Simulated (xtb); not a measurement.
Calculation of the molecule and its ions, with input and output: C2H9PSi

System: C2H9PSi.
Method: GFN2-xTB (xtb 6.7.1).

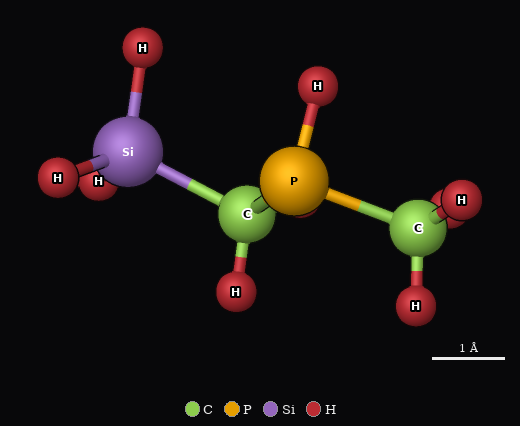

The structure as given in the input (ball-and-stick view, seen at a tilt).

The input (struc.sdf)
```

     RDKit          3D

 13 12  0  0  0  0  0  0  0  0999 V2000
   -0.7944    2.0678   -0.1247 C   0  0  0  0  0  0  0  0  0  0  0  0
    0.1698    0.7483    0.7508 P   0  0  0  0  0  0  0  0  0  0  0  0
    0.2940   -0.4879   -0.6214 C   0  0  0  0  0  0  0  0  0  0  0  0
    0.8889   -2.1832    0.0120 Si  0  0  0  0  0  4  0  0  0  0  0  0
   -1.1652    2.7819    0.6086 H   0  0  0  0  0  0  0  0  0  0  0  0
   -1.6303    1.6465   -0.6813 H   0  0  0  0  0  0  0  0  0  0  0  0
   -0.1304    2.5919   -0.8116 H   0  0  0  0  0  0  0  0  0  0  0  0
   -0.9471    0.1578    1.3599 H   0  0  0  0  0  0  0  0  0  0  0  0
   -0.6697   -0.5692   -1.1283 H   0  0  0  0  0  0  0  0  0  0  0  0
    1.0141   -0.0921   -1.3418 H   0  0  0  0  0  0  0  0  0  0  0  0
    0.9718   -2.9914   -1.0280 H   0  0  0  0  0  0  0  0  0  0  0  0
    2.1947   -2.0336    0.6510 H   0  0  0  0  0  0  0  0  0  0  0  0
   -0.0857   -2.7145    0.9676 H   0  0  0  0  0  0  0  0  0  0  0  0
  2  1  1  0
  3  2  1  0
  4  3  1  0
  5  1  1  0
  6  1  1  0
  7  1  1  0
  8  2  1  0
  9  3  1  0
 10  3  1  0
 11  4  1  0
 12  4  1  0
 13  4  1  0
M  END
$$$$
```

File input.inp
```
$scc
   temp=50
$end
```

Command:
```bash
xtb struc.sdf --gfn 2 --acc 0.001 --input input.inp --vomega --json --parallel 1 > xtb.out
```

Output
```
* xtb version 6.7.1
   ID    Z sym.   atoms
    1    6 C      1, 3
    2   15 P      2
    3   14 Si     4
    4    1 H      5-13

           -------------------------------------------------
          |                Calculation Setup                |
           -------------------------------------------------

          program call               : xtb struc.sdf --gfn 2 --acc 0.001 --input input.inp --vomega --json --parallel 1
          coordinate file            : struc.sdf
          omp threads                :                     1

           -------------------------------------------------
          |                 G F N 2 - x T B                 |
           -------------------------------------------------

      * Hamiltonian:
        H0-scaling (s, p, d)           1.850000    2.230000    2.230000
        zeta-weighting                 0.500000
      * Dispersion:
        s8                             2.700000
        a1                             0.520000
        a2                             5.000000
        s9                             5.000000
      * Repulsion:
        kExp                           1.500000    1.000000
        rExp                           1.000000
      * Coulomb:
        alpha                          2.000000
        third order                    shell-resolved
        anisotropic                    true
        a3                             3.000000
        a5                             4.000000
        cn-shift                       1.200000
        cn-exp                         4.000000
        max-rad                        5.000000

          ...................................................
          :                      SETUP                      :
          :.................................................:
          :  # basis functions                  37          :
          :  # atomic orbitals                  35          :
          :  # shells                           19          :
          :  # electrons                        26          :
          :  max. iterations                   250          :
          :  Hamiltonian                  GFN2-xTB          :
          :  restarted?                      false          :
          :  GBSA solvation                  false          :
          :  PC potential                    false          :
          :  electronic temp.           50.0000000     K    :
          :  accuracy                    0.0010000          :
          :  -> integral cutoff          0.5500000E+02      :
          :  -> integral neglect         0.1000000E-10      :
          :  -> SCF convergence          0.1000000E-08 Eh   :
          :  -> wf. convergence          0.1000000E-06 e    :
          :  Broyden damping             0.4000000          :
          :  net charge                          0          :
          :  unpaired electrons                  0          :
          ...................................................

 iter      E             dE          RMSdq      gap      omega  full diag
   1    -13.1692927 -0.131693E+02  0.539E+00    5.33       0.0  T
   2    -13.2592850 -0.899923E-01  0.266E+00    4.89       1.0  T
   3    -13.2602786 -0.993558E-03  0.174E+00    5.05       1.0  T
   4    -13.2606456 -0.367072E-03  0.677E-01    5.05       1.0  T
   5    -13.2605857  0.599612E-04  0.653E-01    5.09       1.0  T
   6    -13.2609064 -0.320723E-03  0.128E-01    5.05       1.0  T
   7    -13.2609204 -0.139915E-04  0.402E-02    5.04       1.0  T
   8    -13.2609207 -0.297571E-06  0.127E-02    5.04       2.2  T
   9    -13.2609209 -0.255666E-06  0.277E-03    5.04      10.0  T
  10    -13.2609210 -0.205056E-07  0.137E-03    5.04      20.3  T
  11    -13.2609210 -0.291722E-09  0.250E-04    5.04     111.0  T
  12    -13.2609210 -0.165237E-10  0.113E-04    5.04     245.5  T
  13    -13.2609210  0.307487E-11  0.722E-05    5.04     384.1  T
  14    -13.2609210 -0.124150E-10  0.114E-05    5.04    2430.2  T
  15    -13.2609210 -0.479616E-13  0.256E-06    5.04   10848.2  T
  16    -13.2609210 -0.106581E-13  0.154E-06    5.04   17985.1  T
  17    -13.2609210 -0.710543E-14  0.315E-07    5.04   88169.0  T
  18    -13.2609210 -0.177636E-14  0.748E-08    5.04  100000.0  T

   *** convergence criteria satisfied after 18 iterations ***

         #    Occupation            Energy/Eh            Energy/eV
      -------------------------------------------------------------
         1        2.0000           -0.7327770             -19.9399
       ...           ...                  ...                  ...
         7        2.0000           -0.4725589             -12.8590
         8        2.0000           -0.4548580             -12.3773
         9        2.0000           -0.4384556             -11.9310
        10        2.0000           -0.4310466             -11.7294
        11        2.0000           -0.4277988             -11.6410
        12        2.0000           -0.4030739             -10.9682
        13        2.0000           -0.3778013             -10.2805 (HOMO)
        14                         -0.1926123              -5.2412 (LUMO)
        15                         -0.1820768              -4.9546
        16                         -0.1753085              -4.7704
        17                         -0.1590068              -4.3268
        18                         -0.1504943              -4.0952
       ...                                ...                  ...
        35                          1.2295145              33.4568
      -------------------------------------------------------------
                  HL-Gap            0.1851890 Eh            5.0392 eV
             Fermi-level           -0.2852068 Eh           -7.7609 eV

 SCC (total)                   0 d,  0 h,  0 min,  0.006 sec
 SCC setup                      ...        0 min,  0.000 sec (  1.169%)
 Dispersion                     ...        0 min,  0.000 sec (  0.727%)
 classical contributions        ...        0 min,  0.000 sec (  0.288%)
 integral evaluation            ...        0 min,  0.001 sec ( 11.717%)
 iterations                     ...        0 min,  0.004 sec ( 61.766%)
 molecular gradient             ...        0 min,  0.001 sec ( 23.279%)
 printout                       ...        0 min,  0.000 sec (  0.929%)

         :::::::::::::::::::::::::::::::::::::::::::::::::::::
         ::                     SUMMARY                     ::
         :::::::::::::::::::::::::::::::::::::::::::::::::::::
         :: total energy             -13.089166246871 Eh    ::
         :: gradient norm              0.128883106629 Eh/a0 ::
         :: HOMO-LUMO gap              5.039248820294 eV    ::
         ::.................................................::
         :: SCC energy               -13.260918130045 Eh    ::
         :: -> isotropic ES            0.015484173648 Eh    ::
         :: -> anisotropic ES          0.004445216228 Eh    ::
         :: -> anisotropic XC          0.006556508727 Eh    ::
         :: -> dispersion             -0.008111248696 Eh    ::
         :: repulsion energy           0.171751883174 Eh    ::
         :: add. restraining           0.000000000000 Eh    ::
         :: total charge               0.000000000000 e     ::
         :::::::::::::::::::::::::::::::::::::::::::::::::::::

           -------------------------------------------------
          |        vertical delta SCC IP calculation        |
           -------------------------------------------------

 iter      E             dE          RMSdq      gap      omega  full diag
   1    -12.7476724 -0.127477E+02  0.377E+00    5.04       0.0  T
   2    -12.7736959 -0.260236E-01  0.173E+00    5.58       1.0  T
   3    -12.7745192 -0.823318E-03  0.914E-01    5.54       1.0  T
   4    -12.7310650  0.434543E-01  0.240E+00    5.59       1.0  T
   5    -12.7741565 -0.430915E-01  0.889E-01    5.58       1.0  T
   6    -12.7726658  0.149069E-02  0.909E-01    5.62       1.0  T
   7    -12.7756905 -0.302471E-02  0.416E-01    5.61       1.0  T
   8    -12.7765889 -0.898424E-03  0.109E-01    5.63       1.0  T
   9    -12.7762943  0.294599E-03  0.242E-01    5.64       1.0  T
  10    -12.7763309 -0.365681E-04  0.216E-01    5.64       1.0  T
  11    -12.7765802 -0.249332E-03  0.605E-02    5.63       1.0  T
  12    -12.7765965 -0.162995E-04  0.238E-02    5.63       1.2  T
  13    -12.7765966 -0.971247E-07  0.129E-02    5.63       2.2  T
  14    -12.7765963  0.307955E-06  0.127E-02    5.63       2.2  T
  15    -12.7765969 -0.557313E-06  0.533E-03    5.63       5.2  T
  16    -12.7765969 -0.446449E-07  0.318E-03    5.63       8.7  T
  17    -12.7765969 -0.113065E-09  0.266E-03    5.63      10.4  T
  18    -12.7765969 -0.137389E-07  0.163E-03    5.63      17.0  T
  19    -12.7765969 -0.972799E-08  0.866E-04    5.63      32.0  T
  20    -12.7765970 -0.353646E-08  0.130E-04    5.63     213.6  T
  21    -12.7765970 -0.840377E-10  0.224E-05    5.63    1238.0  T
  22    -12.7765970 -0.115108E-11  0.149E-05    5.63    1867.1  T
  23    -12.7765970 -0.104627E-11  0.258E-06    5.63   10736.6  T
  24    -12.7765970 -0.195399E-13  0.569E-07    5.63   48728.2  T
  25    -12.7765970  0.177636E-14  0.356E-07    5.63   77829.1  T
     SCC iter.                  ...        0 min,  0.005 sec
     gradient                   ...        0 min,  0.001 sec
------------------------------------------------------------------------
empirical IP shift (eV):    4.8455
delta SCC IP (eV):    8.3336
------------------------------------------------------------------------
           -------------------------------------------------
          |        vertical delta SCC EA calculation        |
           -------------------------------------------------

 iter      E             dE          RMSdq      gap      omega  full diag
   1    -13.2930616 -0.132931E+02  0.551E+00    0.44       0.0  T
   2    -13.3441379 -0.510763E-01  0.332E+00    0.30       1.0  T
   3    -13.3383336  0.580426E-02  0.290E+00    0.43       1.0  T
   4    -13.3338818  0.445187E-02  0.331E+00    0.28       1.0  T
   5    -13.3568362 -0.229545E-01  0.130E+00    0.43       1.0  T
   6    -13.3581904 -0.135417E-02  0.964E-01    0.47       1.0  T
   7    -13.3599833 -0.179291E-02  0.496E-01    0.48       1.0  T
   8    -13.3605182 -0.534846E-03  0.846E-02    0.50       1.0  T
   9    -13.3605304 -0.122135E-04  0.302E-02    0.50       1.0  T
  10    -13.3605308 -0.373821E-06  0.135E-02    0.50       2.1  T
  11    -13.3605309 -0.173143E-06  0.484E-03    0.50       5.7  T
  12    -13.3605309  0.398276E-07  0.455E-03    0.50       6.1  T
  13    -13.3605309 -0.425608E-07  0.133E-03    0.50      20.9  T
  14    -13.3605309  0.193142E-08  0.138E-03    0.50      20.2  T
  15    -13.3605309 -0.249528E-08  0.903E-04    0.50      30.7  T
  16    -13.3605309 -0.217448E-08  0.979E-05    0.50     283.2  T
  17    -13.3605309  0.125180E-10  0.853E-05    0.50     325.3  T
  18    -13.3605309 -0.166978E-10  0.136E-05    0.50    2044.7  T
  19    -13.3605309 -0.435207E-12  0.450E-06    0.50    6166.9  T
  20    -13.3605309 -0.284217E-13  0.957E-07    0.50   28979.3  T
  21    -13.3605309  0.355271E-14  0.657E-07    0.50   42238.3  T
     SCC iter.                  ...        0 min,  0.004 sec
     gradient                   ...        0 min,  0.001 sec
------------------------------------------------------------------------
empirical EA shift (eV):    4.8455
delta SCC EA (eV):   -2.1350
------------------------------------------------------------------------

------------------------------------------------------------------------
Calculation of global electrophilicity index (IP+EA)²/(8·(IP-EA))
Global electrophilicity index (eV):    0.4588
------------------------------------------------------------------------
           -------------------------------------------------
          |                Property Printout                |
           -------------------------------------------------

    * Orbital Energies and Occupations

         #    Occupation            Energy/Eh            Energy/eV
      -------------------------------------------------------------
         1        2.0000           -0.5234574             -14.2440
         2        2.0000           -0.4617642             -12.5652
         3        2.0000           -0.4237079             -11.5297
         4        2.0000           -0.3771021             -10.2615
         5        2.0000           -0.3327396              -9.0543
         6        2.0000           -0.3300772              -8.9819
         7        2.0000           -0.2974934              -8.0952
         8        2.0000           -0.2765378              -7.5250
         9        2.0000           -0.2623455              -7.1388
        10        2.0000           -0.2542809              -6.9193
        11        2.0000           -0.2452504              -6.6736
        12        2.0000           -0.2154451              -5.8626
        13        2.0000           -0.1943417              -5.2883
        14        1.0000           -0.0091156              -0.2480 (HOMO)
        15                          0.0093446               0.2543 (LUMO)
        16                          0.0107379               0.2922
        17                          0.0210891               0.5739
        18                          0.0406841               1.1071
        19                          0.1199206               3.2632
        20                          0.1271594               3.4602
        21                          0.1995096               5.4289
        22                          0.2057141               5.5978
        23                          0.2526970               6.8762
        24                          0.3072536               8.3608
        25                          0.3289649               8.9516
       ...                                ...                  ...
        35                          1.4048439              38.2277
      -------------------------------------------------------------
                  HL-Gap            0.0184603 Eh            0.5023 eV
             Fermi-level           -0.0508071 Eh           -1.3825 eV

     #   Z          covCN         q      C6AA      α(0)
     1   6 C        3.699    -0.006    20.848     6.530
     2  15 P        2.994    -0.714   196.597    25.189
     3   6 C        3.647    -0.066    22.116     6.757
     4  14 Si       3.808     0.300   101.872    19.309
     5   1 H        0.926    -0.013     3.299     2.840
     6   1 H        0.925    -0.001     3.078     2.744
     7   1 H        0.926    -0.002     3.096     2.752
     8   1 H        0.976     0.024     2.666     2.552
     9   1 H        0.925    -0.036     3.766     3.035
    10   1 H        0.926    -0.039     3.824     3.058
    11   1 H        0.936    -0.138     7.109     4.169
    12   1 H        0.919    -0.151     7.730     4.348
    13   1 H        0.918    -0.158     8.097     4.450

 Mol. C6AA /au·bohr⁶  :       2730.159594
 Mol. C8AA /au·bohr⁸  :      92661.760510
 Mol. α(0) /au        :         87.732869

Wiberg/Mayer (AO) data.
largest (>0.10) Wiberg bond orders for each atom

 ---------------------------------------------------------------------------
     #   Z sym  total        # sym  WBO       # sym  WBO       # sym  WBO
 ---------------------------------------------------------------------------
     1   6 C    3.986 --     2 P    1.034     5 H    0.973     7 H    0.970
                             6 H    0.964
     2  15 P    3.524 --     3 C    1.100     1 C    1.034     8 H    0.908
                             4 Si   0.310
     3   6 C    3.945 --     2 P    1.100    10 H    0.967     9 H    0.959
                             4 Si   0.806
     4  14 Si   3.822 --    11 H    0.899    13 H    0.889    12 H    0.879
                             3 C    0.806     2 P    0.310
     5   1 H    0.997 --     1 C    0.973
     6   1 H    1.000 --     1 C    0.964
     7   1 H    1.000 --     1 C    0.970
     8   1 H    0.997 --     2 P    0.908
     9   1 H    0.999 --     3 C    0.959
    10   1 H    0.999 --     3 C    0.967
    11   1 H    0.981 --     4 Si   0.899
    12   1 H    0.977 --     4 Si   0.879
    13   1 H    0.975 --     4 Si   0.889
 ---------------------------------------------------------------------------

Topologies differ in total number of bonds
Writing corrected topology to xtbtopo.sdf

molecular dipole:
                 x           y           z       tot (Debye)
 q only:       -0.644      -0.074      -0.907
   full:       -1.080       0.798      -1.288       4.730
molecular quadrupole (traceless):
                xx          xy          yy          xz          yz          zz
 q only:        2.885       2.233      -4.926      -0.741      -1.491       2.040
  q+dip:        6.245       4.252     -11.651      -1.580      -2.305       5.406
   full:        4.771       2.942      -9.747      -1.780      -2.245       4.976

           -------------------------------------------------
          | TOTAL ENERGY              -13.188776234232 Eh   |
          | GRADIENT NORM               0.138646233744 Eh/α |
          | HOMO-LUMO GAP               0.502329629498 eV   |
           -------------------------------------------------

------------------------------------------------------------------------
------------------------------------------------------------------------
 total:
 *  cpu-time:     0 d,  0 h,  0 min,  0.027 sec
 * ratio c/w:     1.000 speedup
 SCF:
 *  cpu-time:     0 d,  0 h,  0 min,  0.020 sec
 * ratio c/w:     1.000 speedup
```

Summary

- outcome: converged
- electrons treated: 26
- total energy: −13.089166 hartree
- dispersion energy: −0.008111 hartree
- basis functions: 37
- hardware: 1 thread of AMD EPYC (Zen 5), 192 GiB of memory available, shared host
- peak memory: 0.073 GiB

Remarks

Settings chosen away from the usual ones: method = gfn2-xtb; task = vomega; x = {"etemp": 50, "accuracy": 0.001}; geo = {"stretch": [10, 3, 0.9]}; partner = stretched.
